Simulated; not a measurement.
C$_{2}$H$_{4}$O$_{2}$Si

```xyz
9

O    -1.2862   -0.1596   -1.8345
C    -0.6017   -0.0837   -0.8484
C     0.7540    0.6327   -0.6089
O     0.9735    0.3032    0.7716
Si   -0.4443   -0.6219    1.0556
H     1.5568    0.2357   -1.2743
H     0.6775    1.7330   -0.7772
H    -0.1748   -2.0596    1.4129
H    -1.3664   -0.0261    2.0862
```

Computed with UKS PBE-D4/def2-SVP.

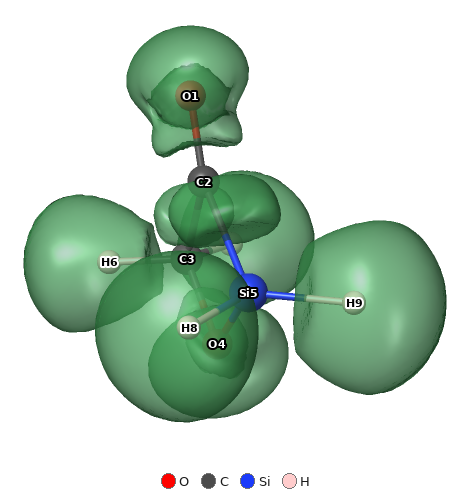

Figure 1. Isosurface of the electron localisation function at 0.75 (green), seen at an oblique angle. Only the valence region is drawn (cores and ρ < 0.01 e/Å³ removed).

**Describe the localisation domains.**

At this value the surface marks out one region between bonded C–C atoms (shared pairs), one region between bonded C–Si atoms (shared pairs), four regions around hydrogen nuclei and two regions on O in which the atom's valence shell and bonds are merged. Along the contacts the grid gives the following. C–O (1.20 Å): the ELF peaks at about 0.85 between the atoms; a multiple bond. C–C (1.55 Å): the ELF peaks at about 0.95 between the atoms; localised, covalent bonding.

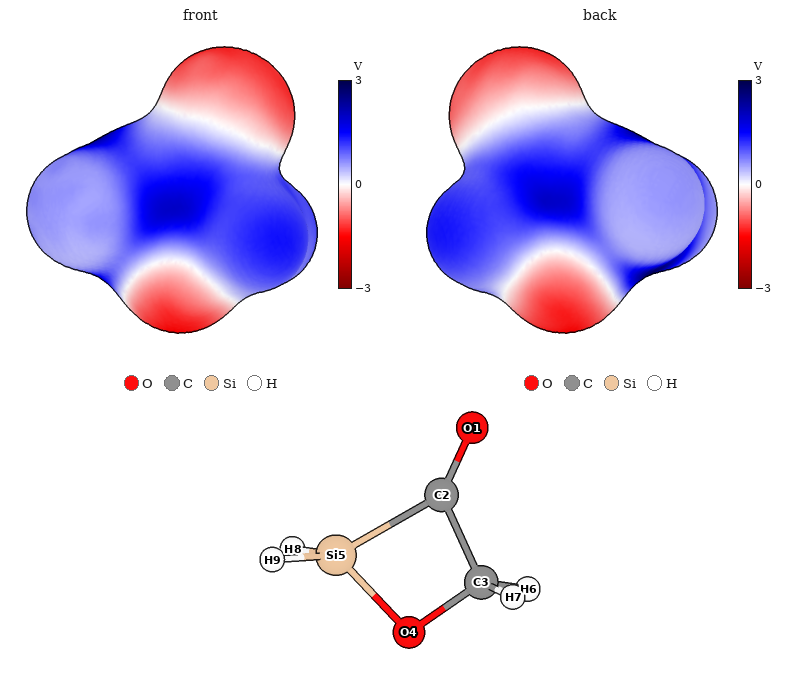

Figure 2. The electrostatic potential painted on the density surface at 0.004 e/bohr³, seen from the front and from behind; the colour scale runs from red (negative) to blue (positive). The bare structure is drawn below in the same view.

**Where is the surface potential most negative and most positive?**

The most negative region (about −1.5 V, or −35 kcal/mol for a unit charge) lies over O4, the most positive (about +2.8 V, or +65 kcal/mol for a unit charge) over Si5. O4 is a likely acceptor of a hydrogen bond.

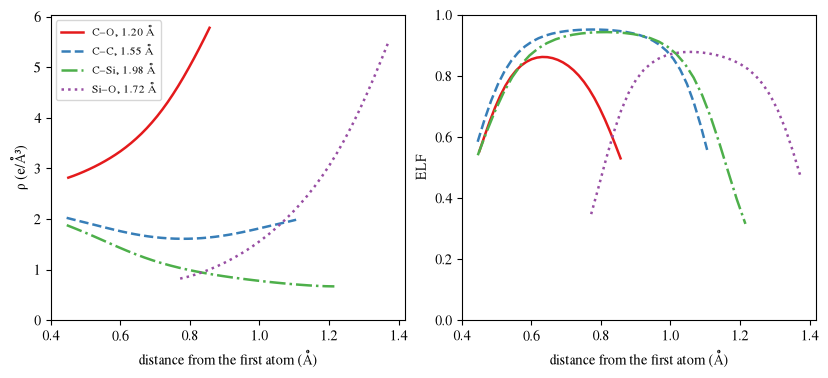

Figure 3. Total electron density and electron localisation function along straight lines between neighbouring atoms. The curves leave out the atomic cores.

**What kind of bonding do the profiles show?**

C–O (1.20 Å): the density is about 3.3 e/Å³ at the midpoint; the ELF peaks at about 0.85 between the atoms: a short, multiple covalent bond.
C–C (1.55 Å): ρ at the midpoint is about 1.6 e/Å³; the ELF peaks at about 0.95 between the atoms: a shared electron pair.
C–Si (1.98 Å): ρ at the midpoint is about 0.78 e/Å³; the ELF peaks at about 0.95 between the atoms: a shared electron pair.
Si–O (1.72 Å): ρ at the midpoint is about 1 e/Å³; the ELF peaks at about 0.90 between the atoms; a shared but strongly polarised pair.

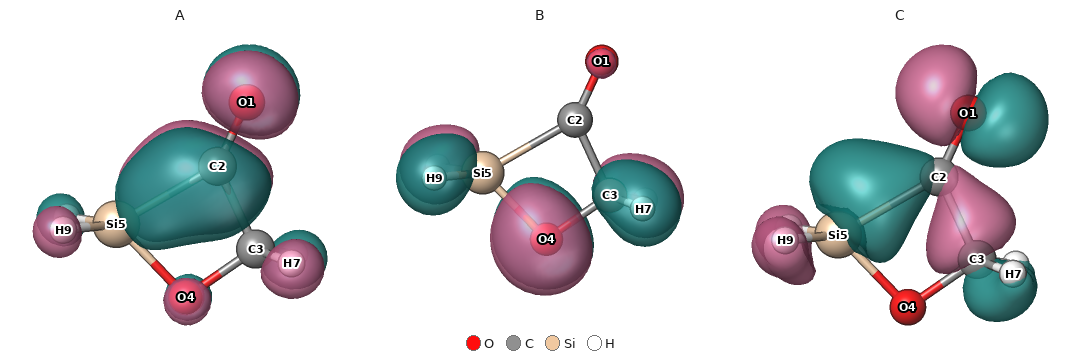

Figure 4. Three frontier orbitals at ±0.1 Å⁻³ᐟ² (teal and pink are the two phases), in no order.

**Which picture is the HOMO−1, the HOMO and the LUMO?**

B is the HOMO−1 (−6.72 eV). It lies mainly on O4 (about 60 %) and C3 (about 10 %). C is the HOMO (−5.66 eV). Its weight (Hirshfeld) is mainly on O1 (about 45 %), Si5 (about 20 %), C2 (about 15 %) and C3 (about 15 %). A is the LUMO (−2.69 eV). By Hirshfeld shares it lies mainly on C2 (about 40 %) and O1 (about 30 %); π-antibonding (π*) across C2–O1.

**What is the HOMO–LUMO gap?**

2.97 eV between the orbital energies.

Cost: the PBE-D4/def2-SVP relaxation behind this (9 atoms in its input) took 26 s on 2 threads of Intel Xeon Platinum 8259CL (Skylake/Cascade Lake), with a peak memory of 0.18 GiB. The command was `dft run input.yaml --threads 2 --pin off --max-ram 3072MiB --backend cpu --events-out ev --progress --plain --runs-dir out`. The host was shared with other jobs. The program was a development build.
